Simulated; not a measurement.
## ZnFe2As2, from a guessed structure to a relaxed one

Starting from a made-up structure for ZnFe2As2, the aim is the relaxed cell, its shortest contacts and, where a second run follows, its electronic structure.

Program: an electronic-structure code. Level of theory: DFT, PBEsol, plane-wave PAW, files of the set soft_1, scalar-relativistic, ferromagnetic start, cell and ions relaxed at zero pressure; PAW set soft_1, in the first sound run; inputs show where later runs differ. Results are calculated unless marked as measured.

### Step 1. Set-up

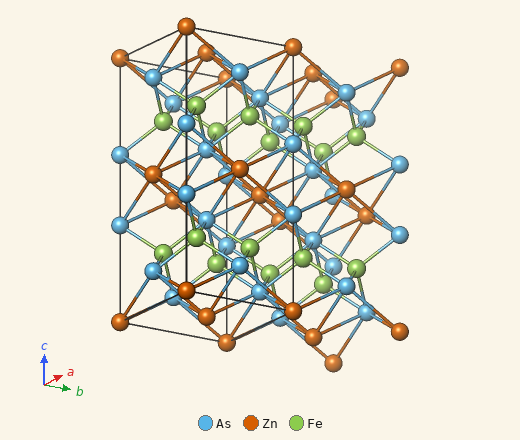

The cell as given, from a free direction (arsenic blue, zinc orange, iron green). 1×2×1 cells are drawn. This picture shows the conventional cell, with its axes. Some periodic images of atoms are drawn too.

### Step 2. Relaxing cell and atoms

The guess takes its coordinates from another compound and its volume from a rule, so the cell and any free coordinates are relaxed together.

input.yaml reads:

```yaml
crystal:
  lattice:
    - [0.0, 2.4695, 5.408]
    - [2.4115, 0.0, 5.408]
    - [2.4115, 2.4695, 0.0]
  atoms:
    - { symbol: As, position: [0.6334, 0.6334, 0.3666] }
    - { symbol: As, position: [0.3666, 0.3666, 0.6334] }
    - { symbol: Zn, position: [0.0, 0.0, 0.0] }
    - { symbol: Fe, position: [0.25, 0.25, 0.25], spin: 3.0 }
    - { symbol: Fe, position: [0.75, 0.75, 0.75], spin: 3.0 }
magnetization:
  spin_polarized: true
kpoints:
  mp_grid: { grid: [8, 8, 8] }
scf:
  occupations: { method: fermi_dirac, width: 0.05 }
hamiltonian:
  xc: pbesol
  pseudopotentials: { kind: paw, paw: { folder: soft_1 }, xc_functional: pbe }
relax:
  f_tol: 0.015
  max_steps: 70
  cell: {}
output:
  forces: true
  stress: true
```

Started as:

```console
$ dft run input.yaml --threads 4 --pin off --max-ram 8192MiB --backend cpu --events-out ev --progress --plain --runs-dir out
```

Numbers of over 12 decimals in the logs are rounded to 6 here.

Log:

```text
Engine: dft, aarch64-unknown-linux-gnu
Pseudopotentials: kind: paw
Pseudopotential: As, paw, valence charge 15, recommended cutoff 420 eV (normal), soft_1/As.paw
Pseudopotential: Zn, paw, valence charge 12, recommended cutoff 420 eV (normal), soft_1/Zn.paw
Pseudopotential: Fe, paw, valence charge 16, recommended cutoff 420 eV (normal), soft_1/Fe.paw
Functional definition: PBEsol
  exchange = pbesol_x
  correlation = pbesol_c
Crystal: 5 atoms, lattice volume = 64.411 Å³
Basis set: ecut = 420 eV, 1247 PW (Γ), exchange–correlation on 80×80×48 points (8 copies of the dense FFT grid, shifted against one another)
Bands: 48, of which v1, the nominal top of the filled ones, is band 37 counted from 1 (36 counted from 0)
Symmetry: 8 space group operations
Space group: Fmmm (ITA 69), of the structure as read, at distance tolerance 4.0e-5 Å
Magnetic group: BNS 69.521 (UNI 619), of the structure as read, at distance tolerance 4.0e-5 Å
k-points: 95 of 512
Non-local potential: As, projectors of the file, l = 0: 2, l = 1: 2, l = 2: 3, l = 3: 1
Non-local potential: Zn, projectors of the file, l = 0: 2, l = 1: 2, l = 2: 3, l = 3: 1
Non-local potential: Fe, projectors of the file, l = 0: 3, l = 1: 2, l = 2: 3, l = 3: 1
PAW form: soft (Blöchl's): semilocal exchange-correlation on the pseudo side does not see the compensation charge
PAW frozen core: As, regenerated for the run's functional, and the local potential with it (the file was generated under x = pbe(κ = 0.804, μ = 0.219515), c = pbe(β = 0.066725))
PAW frozen core: Zn, regenerated for the run's functional, and the local potential with it (the file was generated under x = pbe(κ = 0.804, μ = 0.219515), c = pbe(β = 0.066725))
PAW frozen core: Fe, regenerated for the run's functional, and the local potential with it (the file was generated under x = pbe(κ = 0.804, μ = 0.219515), c = pbe(β = 0.066725))
PAW one-centre angular grid: As, 590 points (default); XC on 64 Gauss nodes
PAW one-centre angular grid: Zn, 590 points (default); XC on 64 Gauss nodes
PAW one-centre angular grid: Fe, 590 points (default); XC on 64 Gauss nodes
Initial density: superposition of atomic densities (chi_scale 0.1, normalization cell)
Starting moments: Σ|m| = 6 μB on 2 of 5 sites
Initial wavefunctions: pseudopotential atomic-orbital guess
Functional: x = pbesol(κ = 0.804, μ = 0.123457), c = pbesol(β = 0.046)
SCF iter   1: F=—  HF=-21797.071533 eV  |F-HF|=—  |Δ(HF+E_count)|=         —  Δρ=5.48e-2 (↑5.48e-2 ↓4.13e-2)  dr2=6.24e0  dr2_m=5.63e-1  M=4.587 μB ∫|m|=4.855 μB  β_m=0.30  ethr=3.10e-3  ⟨swp⟩=6.3  Hψ=35703  notcnv=0  defer=20
Mixer restart at iter 1: flushing history
preconditioner: auto → Kerker (q_TF=auto, 2.792 Å⁻¹)  [metal: Δε(μ)=0.002 eV  Ē_g=10.119 eV  σ=0.050 eV  W_gap=0.01  n_scr=24 (ndim 8)  ℏωp=28.5 eV  f_vac=0.000  D(μ)=3.56/eV (n_scr^D=32)]
spin=Collinear: Kerker preconditioning applied to the charge; magnetization (m = ρ↑ − ρ↓) channel mixes plain (no charge-response kernel on spin).
SCF iter   2: F=—  HF=-21797.403434 eV  |F-HF|=—  |Δ(HF+E_count)|=   3.32e-1  Δρ=4.63e-2 (↑2.97e-2 ↓4.63e-2)  dr2=6.07e0  dr2_m=5.57e-1  M=4.231 μB ∫|m|=4.538 μB  β_m=0.56  ethr=3.10e-3  ⟨swp⟩=2.0  Hψ=11946  notcnv=0  defer=637
SCF iter   3: F=—  HF=-21800.060734 eV  |F-HF|=—  |Δ(HF+E_count)|=    2.66e0  Δρ=5.73e-2 (↑2.46e-2 ↓5.73e-2)  dr2=6.18e0  dr2_m=8.01e-1  M=3.547 μB ∫|m|=3.954 μB  β_m=0.26  ethr=3.10e-3  ⟨swp⟩=2.7  Hψ=11204  notcnv=0  defer=645
SCF iter   4: F=—  HF=-21801.193404 eV  |F-HF|=—  |Δ(HF+E_count)|=    1.13e0  Δρ=4.13e-2 (↑3.12e-2 ↓4.13e-2)  dr2=3.28e0  dr2_m=6.49e-1  M=3.071 μB ∫|m|=3.469 μB  β_m=0.22  ethr=3.10e-3  ⟨swp⟩=2.4  Hψ=12013  notcnv=0  defer=636
SCF iter   5: F=—  HF=-21801.908377 eV  |F-HF|=—  |Δ(HF+E_count)|=   7.15e-1  Δρ=3.85e-2 (↑3.85e-2 ↓1.77e-2)  dr2=1.24e0  dr2_m=3.04e-1  M=2.493 μB ∫|m|=2.801 μB  β_m=0.89  ethr=3.10e-3  ⟨swp⟩=2.4  Hψ=11254  notcnv=0  defer=642
SCF iter   6: F=—  HF=-21802.434544 eV  |F-HF|=—  |Δ(HF+E_count)|=   5.26e-1  Δρ=2.00e-2 (↑2.00e-2 ↓1.79e-2)  dr2=5.14e-1  dr2_m=4.18e-2  M=0.766 μB ∫|m|=0.879 μB  β_m=0.74  ethr=1.67e-3  ⟨swp⟩=3.3  Hψ=16399  notcnv=0  defer=614
SCF iter   7: F=—  HF=-21802.292031 eV  |F-HF|=—  |Δ(HF+E_count)|=         —  Δρ=1.29e-2 (↑1.29e-2 ↓7.70e-3)  dr2=2.22e-1  dr2_m=2.39e-2  M=0.703 μB ∫|m|=0.805 μB  β_m=0.74  ethr=6.95e-4  ⟨swp⟩=2.3  Hψ=15510  notcnv=0  defer=599
Mixer restart at iter 7: flushing history
SCF iter   8: F=—  HF=-21802.343201 eV  |F-HF|=—  |Δ(HF+E_count)|=   5.12e-2  Δρ=1.43e-2 (↑4.62e-3 ↓1.43e-2)  dr2=8.78e-2  dr2_m=2.81e-2  M=0.551 μB ∫|m|=0.626 μB  β_m=0.65  ethr=3.00e-4  ⟨swp⟩=3.1  Hψ=20359  notcnv=0  defer=591
SCF iter   9: F=—  HF=-21802.311094 eV  |F-HF|=—  |Δ(HF+E_count)|=   3.21e-2  Δρ=9.51e-3 (↑9.51e-3 ↓3.95e-3)  dr2=4.37e-2  dr2_m=2.44e-2  M=0.488 μB ∫|m|=0.553 μB  β_m=0.37  ethr=1.19e-4  ⟨swp⟩=3.0  Hψ=18751  notcnv=0  defer=591
SCF iter  10: F=—  HF=-21802.308991 eV  |F-HF|=—  |Δ(HF+E_count)|=   2.10e-3  Δρ=7.01e-3 (↑5.18e-3 ↓7.01e-3)  dr2=2.94e-3  dr2_m=2.11e-2  M=0.370 μB ∫|m|=0.421 μB  β_m=0.91  ethr=5.91e-5  ⟨swp⟩=2.0  Hψ=12981  notcnv=0  defer=592
SCF iter  11: F=—  HF=-21802.317120 eV  |F-HF|=—  |Δ(HF+E_count)|=   8.13e-3  Δρ=5.19e-3 (↑4.88e-3 ↓5.19e-3)  dr2=1.18e-2  dr2_m=9.04e-3  M=0.207 μB ∫|m|=0.236 μB  β_m=0.64  ethr=3.97e-6  ⟨swp⟩=3.0  Hψ=16346  notcnv=0  defer=592
SCF iter  12: F=—  HF=-21802.310106 eV  |F-HF|=—  |Δ(HF+E_count)|=   7.01e-3  Δρ=2.01e-3 (↑1.43e-3 ↓2.01e-3)  dr2=9.01e-4  dr2_m=1.30e-3  M=0.090 μB ∫|m|=0.103 μB  β_m=0.81  ethr=3.97e-6  ⟨swp⟩=2.0  Hψ=17004  notcnv=0  defer=592
SCF iter  13: F=—  HF=-21802.309228 eV  |F-HF|=—  |Δ(HF+E_count)|=   8.79e-4  Δρ=1.01e-3 (↑7.11e-4 ↓1.01e-3)  dr2=1.77e-3  dr2_m=1.15e-4  M=0.005 μB ∫|m|=0.007 μB  β_m=0.91  ethr=1.22e-6  ⟨swp⟩=2.0  Hψ=16988  notcnv=0  defer=595
SCF iter  14: F=—  HF=-21802.309303 eV  |F-HF|=—  |Δ(HF+E_count)|=   7.50e-5  Δρ=4.48e-4 (↑1.87e-4 ↓4.48e-4)  dr2=1.62e-4  dr2_m=3.85e-5  M=-0.005 μB ∫|m|=0.006 μB  β_m=0.82  ethr=1.22e-6  ⟨swp⟩=2.0  Hψ=14634  notcnv=0  defer=595
SCF iter  15: F=—  HF=-21802.309263 eV  |F-HF|=—  |Δ(HF+E_count)|=   3.98e-5  Δρ=1.73e-4 (↑1.73e-4 ↓7.07e-5)  dr2=1.61e-5  dr2_m=5.82e-6  M=-0.002 μB ∫|m|=0.003 μB  β_m=0.91  ethr=2.19e-7  ⟨swp⟩=2.0  Hψ=14659  notcnv=0  defer=594
SCF iter  16: F=—  HF=-21802.309264 eV  |F-HF|=—  |Δ(HF+E_count)|=   1.53e-6  Δρ=3.02e-5 (↑1.73e-5 ↓3.02e-5)  dr2=3.31e-7  dr2_m=2.41e-7  M=0.002 μB ∫|m|=0.002 μB  β_m=0.90  ethr=2.17e-8  ⟨swp⟩=1.6  Hψ=10203  notcnv=0  defer=594
[...]
relax step  10: F+E_penalty+E_count = -21804.50470365 eV  Δ(F+E_penalty+E_count) = -6.785e-2 eV  max|allowed force component| = 2.641e-3 eV/Å  Δτ_max = 0.0000 Å  P = +1.657 GPa  Ω = 71.435 Å³  stress off target by 2.74e0 GPa  SCF on the basis re-selected at this cell (its energy is not comparable with the rows above)  (14 SCF iters)
relax step  11: F+E_penalty+E_count = -21804.51366861 eV  Δ(F+E_penalty+E_count) = -8.965e-3 eV  max|allowed force component| = 1.317e-2 eV/Å  Δτ_max = 0.0070 Å  P = +0.309 GPa  Ω = 72.086 Å³  energy of the carried Pulay correction = -4.956e-4 eV  (10 SCF iters, dr2 threshold 5.00e-7 eV, accepted)
relax step  12: F+E_penalty+E_count = -21804.51401716 eV  Δ(F+E_penalty+E_count) = -3.485e-4 eV  max|allowed force component| = 3.851e-5 eV/Å  Δτ_max = 0.0026 Å  P = +0.009 GPa  Ω = 72.244 Å³  energy of the carried Pulay correction = -6.227e-4 eV  (8 SCF iters, dr2 threshold 5.00e-7 eV, accepted)
Basis set: ecut = 420 eV, 1387 PW (Γ), exchange–correlation on 72×72×54 points (8 copies of the dense FFT grid, shifted against one another)
iter 1 solved again at ethr=3.99e-7 eV; its pass at ethr=3.10e-3 eV (dr2=2.95e-4 eV) is discarded
SCF iter   1: F=—  HF=-21804.514574 eV  |F-HF|=—  |Δ(HF+E_count)|=         —  Δρ=9.31e-5 (↑9.31e-5 ↓9.31e-5)  dr2=1.11e-6  dr2_m=1.33e-11  M=-0.000 μB ∫|m|=0.000 μB  β_m=0.65  ethr=3.99e-7  ⟨swp⟩=3.0  Hψ=58455  notcnv=0
preconditioner: auto → Kerker (q_TF=auto, 2.275 Å⁻¹)  [metal: Δε(μ)=0.043 eV  Ē_g=9.439 eV  σ=0.050 eV  W_gap=0.21  n_scr=14 (ndim 8)  ℏωp=26.9 eV  f_vac=0.000  D(μ)=2.88/eV (n_scr^D=30)]
spin=Collinear: Kerker preconditioning applied to the charge; magnetization (m = ρ↑ − ρ↓) channel mixes plain (no charge-response kernel on spin).
SCF iter   2: F=—  HF=-21804.514586 eV  |F-HF|=—  |Δ(HF+E_count)|=   1.17e-5  Δρ=3.67e-5 (↑3.67e-5 ↓3.67e-5)  dr2=4.35e-7  dr2_m=4.02e-12  M=-0.000 μB ∫|m|=0.000 μB  β_m=0.60  ethr=1.50e-9  ⟨swp⟩=2.0  Hψ=15963  notcnv=0
SCF iter   3: F=—  HF=-21804.514587 eV  |F-HF|=—  |Δ(HF+E_count)|=   1.53e-6  Δρ=1.31e-5 (↑1.31e-5 ↓1.30e-5)  dr2=2.96e-8  dr2_m=1.23e-12  M=-0.000 μB ∫|m|=0.000 μB  β_m=0.61  ethr=5.88e-10  ⟨swp⟩=2.0  Hψ=12366  notcnv=0
SCF iter   4: F=—  HF=-21804.514588 eV  |F-HF|=—  |Δ(HF+E_count)|=   2.50e-7  Δρ=2.09e-6 (↑2.04e-6 ↓2.09e-6)  dr2=1.08e-8  dr2_m=5.31e-13  M=-0.000 μB ∫|m|=0.000 μB  β_m=0.80  ethr=4.01e-11  ⟨swp⟩=2.0  Hψ=12438  notcnv=0
SCF iter   5: F=—  HF=-21804.514588 eV  |F-HF|=—  |Δ(HF+E_count)|=   2.41e-8  Δρ=1.06e-6 (↑1.04e-6 ↓1.06e-6)  dr2=5.11e-9  dr2_m=1.40e-13  M=-0.000 μB ∫|m|=0.000 μB  β_m=0.90  ethr=1.46e-11  ⟨swp⟩=2.0  Hψ=15306  notcnv=0
SCF iter   6: F=—  HF=-21804.514588 eV  |F-HF|=—  |Δ(HF+E_count)|=   6.16e-9  Δρ=1.13e-6 (↑1.12e-6 ↓1.13e-6)  dr2=4.86e-9  dr2_m=2.99e-14  M=-0.000 μB ∫|m|=0.000 μB  β_m=0.88  ethr=6.91e-12  ⟨swp⟩=2.0  Hψ=14640  notcnv=0
SCF iter   7: F=—  HF=-21804.514588 eV  |F-HF|=—  |Δ(HF+E_count)|=   2.21e-8  Δρ=7.23e-7 (↑7.23e-7 ↓7.22e-7)  dr2=8.94e-10  dr2_m=9.20e-16  M=-0.000 μB ∫|m|=0.000 μB  β_m=0.78  ethr=6.56e-12  ⟨swp⟩=2.0  Hψ=16218  notcnv=0
SCF iter   8: F=—  HF=-21804.514588 eV  |F-HF|=—  |Δ(HF+E_count)|=  2.84e-10  Δρ=1.93e-7 (↑1.91e-7 ↓1.93e-7)  dr2=1.41e-10  dr2_m=1.07e-15  M=-0.000 μB ∫|m|=0.000 μB  β_m=0.74  ethr=1.21e-12  ⟨swp⟩=2.0  Hψ=15802  notcnv=0
SCF iter   9: F=—  HF=-21804.514588 eV  |F-HF|=—  |Δ(HF+E_count)|=  2.18e-11  Δρ=5.41e-8 (↑5.41e-8 ↓5.40e-8)  dr2=4.83e-12  dr2_m=1.97e-16  M=-0.000 μB ∫|m|=0.000 μB  β_m=0.87  ethr=1.00e-12  ⟨swp⟩=2.0  Hψ=9645  notcnv=0
SCF iter  10: F=-21804.514588 eV  HF=-21804.514588 eV  |F-HF|=3.64e-11  |Δ(HF+E_count)|=  1.09e-11  Δρ=1.14e-7 (↑1.14e-7 ↓1.13e-7)  dr2=4.15e-11  dr2_m=3.92e-17  M=-0.000 μB ∫|m|=0.000 μB  ethr=1.00e-12  ⟨swp⟩=2.3  Hψ=26612  notcnv=0
the starting moments were not kept: the SCF closed with an absolute magnetisation of 1.6e-8 μB, where they sum to 6 μB in size (2 sites). That is at most 0.1 of that sum. Measured as dr2_m measures the in/out step, that magnetisation stands 1.7e-16 eV from none, at or under the dr2_threshold of 5.0e-11 eV: it is no larger than a step whose dr2_m would equal this threshold.
SCF 13 converged in 10 iterations: F = -21804.514588 eV  dr2 = 4.15e-11
relax step  13: F+E_penalty+E_count = -21804.51458775 eV  Δ(F+E_penalty+E_count) = -5.706e-4 eV  max|allowed force component| = 5.884e-5 eV/Å  Δτ_max = 0.0000 Å  P = -0.000 GPa  Ω = 72.244 Å³  stress off target by 1.89e-2 GPa  SCF on the basis re-selected at this cell (its energy is not comparable with the rows above)  (10 SCF iters)
basis re-selected at this cell: Δ(F+E_penalty+E_count) = -5.706e-4 eV, ΔP = -0.009 GPa vs the last step (what re-selecting the basis moved, of the pressure what is left beyond the Pulay correction that the steps carried, after the strain that the cell walked since its last selection, with what the two solves' SCF thresholds leave and, on support functions, any second-order correction that the steps lacked; it is no measure of the basis error at this ecutwfc). The dense FFT grid was sized anew with the basis: this SCF ran on 36×36×27 points, the steps before it on 40×40×27, so part of this shift can come from that change (see relax.cell in the input reference). [rest of the remark cut]
SCF converged after 10 iterations
Magnetization: -0.0000 μB (37.0000 up, 37.0000 down)
Absolute magnetization: 0.0000 μB (∫|ρ↑−ρ↓|, with the PAW one-centre terms)
Spin contamination: 0.0000 ħ² per cell (⟨S²⟩ above its minimum at these occupations)
Per-site moments (μB) at R_I (Å): [(4.6293446615417463e-10, 0.935322), (4.6293429919573534e-10, 0.935322), (2.518032200942961e-10, 1.251809), (-6.923911116093831e-9, 0.935322), (-6.9239113841735694e-9, 0.935322)]
Free energy (F): -21804.514588 eV
Harris-Foulkes:  -21804.514588 eV  (|F-HF|=3.64e-11)
Internal energy: -21804.490237 eV  (E = F + TS)
E sigma→0 (E₀):  -21804.502412 eV
Entropy (-TS):   -0.024351 eV (-4.870 meV/atom)
Fermi energy:    14.328836 eV
--- Per-component energies (eV) ---
  E_band       = -821.081685
  E_kinetic    = 1017.524843
  E_local      = -10482.951058  (includes V_loc(G=0)·N_el)
  E_nonlocal   = 626.029362
  E_hartree    = 4904.744928
  E_xc         = -440.951074
  E_vxc        = -486.972410  (∫ρ·V_xc dr)
  E_paw        = -8508.921953  (= ΣΔE_a)
  E_vpaw       = -1304.199682  (= ΣTr[D̂ρ^β])
  E_aug_tail   = -0.002108  (compensation charges beyond the density's cutoff)
  E_ewald      = -8923.051799
  E_core_change = 3.088620  (= ΣΔE_core)
  E_smearing   = -0.024351  (= −TS)
  E_closure    = -0.000000  (closes the sum)
  Σ components = -21804.514588   (vs F -21804.514588, Δ=0.00e0)
--- Forces (eV/Å), atoms counted from 1 ---
  atom   1  As    -0.00000000     0.00000000    -0.00005884
  atom   2  As     0.00000000     0.00000000     0.00005884
  atom   3  Zn    -0.00000000     0.00000000     0.00000000
  atom   4  Fe    -0.00000000     0.00000000    -0.00000000
  atom   5  Fe     0.00000000     0.00000000     0.00000000
  max |Σ_I F_I| component: 5.21e-29 eV/Å
--- Stress (GPa, compression-positive) ---
        0.018907      -0.000000      -0.000000
       -0.000000      -0.011022      -0.000000
       -0.000000      -0.000000      -0.007887
  P = ⅓ Tr σ = -0.0000 GPa (-0.000 kbar)
--- Relaxed structure (11 steps of the walk, 10 accepted, 2 SCFs on fresh bases) ---
  F+E_penalty+E_count = -21804.51458775 eV   max|allowed force component| = 5.884e-5 eV/Å   (the final SCF, on the basis selected at the relaxed cell)
  cell:  # Å, volume = 72.2444 Å³
    - [0.0, 2.804068, 4.595156]
    - [2.803402, 0.0, 4.595156]
    - [2.803402, 2.804068, 0.0]
  atoms:
    - { symbol: As, position: [0.630267, 0.630267, 0.369733] }
    - { symbol: As, position: [0.369733, 0.369733, 0.630267] }
    - { symbol: Zn, position: [0, 0, 0] }
    - { symbol: Fe, position: [0.25, 0.25, 0.250000] }
    - { symbol: Fe, position: [0.750000, 0.750000, 0.750000] }
```

The job ended after 2.7 min (4 threads of Arm Neoverse V2, shared host; peak memory 0.83 GiB; 10 min of CPU time).

Step by step:

| step | energy less that of the first step (eV) | largest force component (eV/Å) | pressure (GPa) | volume (Å³) |
| --- | --- | --- | --- | --- |
| 1 | 0.0000 | 4.0343 | 37.18 | 64.41 |
| 2 | -1.2564 | 1.5885 | 11.19 | 71.18 |
| 3 | -1.6204 | 0.0531 | 1.59 | 72.56 |
| 4 | -1.8631 | 1.0088 | -2.13 | 72.63 |
| 5 | -2.0920 | 0.7139 | -3.19 | 72.70 |
| 6 | -2.0805 | 1.0410 | -0.02 | 72.20 |
| 7 | -2.1240 | 0.1738 | -0.82 | 71.78 |
| 8 | -2.1275 | 0.0062 | -0.11 | 71.50 |
| 9 | -2.1276 | 0.0003 | 0.00 | 71.43 |
| 10* | -2.1954 | 0.0026 | 1.66 | 71.43 |
| 11 | -2.2044 | 0.0132 | 0.31 | 72.09 |
| 12 | -2.2048 | 0.0000 | 0.01 | 72.24 |
| 13* | -2.2053 | 0.0001 | 0.00 | 72.24 |

Relaxation steps marked * repeat the geometry before them on a plane-wave basis chosen anew for their cell, so energy and pressure can jump there. Relaxation step 6 was tried and not accepted.

The run keeps the 8 symmetry operations that it works with, so distortions that break them were not tested.

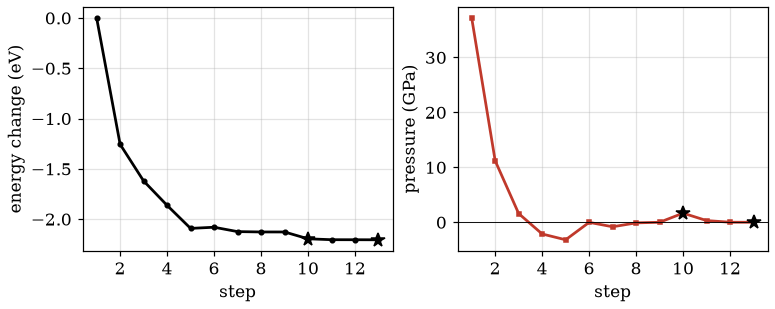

Energy and pressure along the relaxation. Stars mark steps on a basis chosen anew.

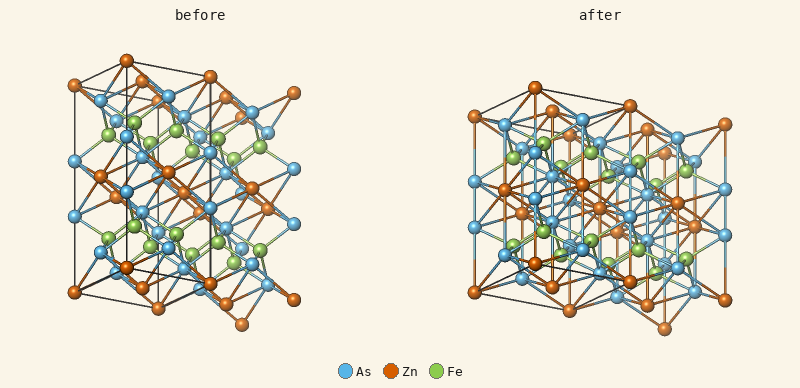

The structure before and after the relaxation, drawn at the same scale.

| cell as run | before | after | change |
| --- | --- | --- | --- |
| a (Å) | 5.945 | 5.383 | -9.5 % |
| b (Å) | 5.921 | 5.383 | -9.1 % |
| c (Å) | 3.452 | 3.965 | +14.9 % |
| α (°) | 73.47 | 68.39 | -6.9 % |
| β (°) | 72.71 | 68.38 | -6.0 % |
| γ (°) | 33.82 | 43.22 | +27.8 % |
| volume (Å³/atom) | 12.88 | 14.45 | +12.2 % |

The atoms that moved most (Å, as changes of fractional coordinates times the final cell):

| atom | dx | dy | dz | length |
| --- | --- | --- | --- | --- |
| As1 | 0.000 | 0.000 | -0.029 | 0.029 |
| As2 | 0.000 | 0.000 | 0.029 | 0.029 |

The relaxed structure:

```xyz
5
Lattice="0.0000 2.8041 4.5952 2.8034 0.0000 4.5952 2.8034 2.8041 0.0000" Properties=species:S:1:pos:R:3 pbc="T T T"
As    2.8034    2.8041    5.7923
As    2.8034    2.8041    3.3980
Zn    0.0000    0.0000    0.0000
Fe    1.4017    1.4020    2.2976
Fe    4.2051    4.2061    6.8927
```

This step gave:

```
free energy             : -21804.5146 eV
energy at zero smearing : -21804.5024 eV
smearing term TS        : 0.02435 eV
Fermi energy            : 14.33 eV
electrons               : 74
symmetry operations     : 8
pressure                : -8.18e-7 GPa
```

The shortest distance of each pair, which need not be the same contact before and after:

| pair | guess (Å) | relaxed (Å) |
| --- | --- | --- |
| As–Fe | 2.138 | 2.267 |
| As–As | 2.886 | 2.394 |
| Fe–Fe | 2.412 | 2.803 |
| Fe–Zn | 3.208 | 3.035 |
| As–Zn | 2.810 | 3.048 |

The relaxation ends with a largest force component of 5.9e-5 eV/Å and a pressure of 0.00 GPa. The starting moments have collapsed: the run ends non-magnetic.

(Continued in part 2 of 2.)

[Logs are printed without paths, hosts, clocks, repeated set-up lines and the standing remarks that a program may print on its own settings, such as how far it seeks lower states.]

[Hosts, paths, dates, database ids (printed as entryN), source tags and the programs' standing remarks are cut or masked in the printed files.]
